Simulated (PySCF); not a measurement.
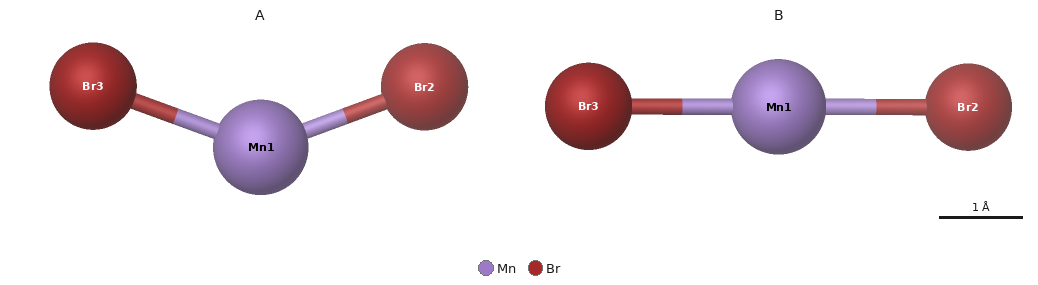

Two geometries of MnBr2 (multiplicity 6), drawn at one scale. One is the start of a relaxation, the other its converged end. The picture is a ball-and-stick view, seen face on.

Theory: PySCF 2.14.0, density-fitted response routines, PBE0-D3(BJ)/def2-SVP geometry optimisation, gas phase. 

Which geometry has the lower energy?

Answer. Structure B is the relaxed one. The start comes from GFN2-xTB. Its atoms were then displaced at random by about 0.03 Å. Mn1 moves most after the best rigid fit: 0.49 Å. Largest moves by element: Mn 0.49 Å, Br 0.39 Å. Near-neighbour distances that change, for instance: Mn1–Br2 2.144 → 2.330 Å, Mn1–Br3 2.186 → 2.330 Å. Among the angles between lasting bonds that change: Br2–Mn1–Br3 139.9° → 180.0°. Over 13 geometry steps the energy falls by 0.622 eV.

Time and hardware: the PBE0-D3(BJ)/def2-SVP geometry optimisation behind this (3 atoms in its input) took 2.3 min (wall time) on one thread of Intel Xeon Platinum 8488C, with a peak memory of 0.42 GiB. The host was shared with other jobs, which can slow a run.
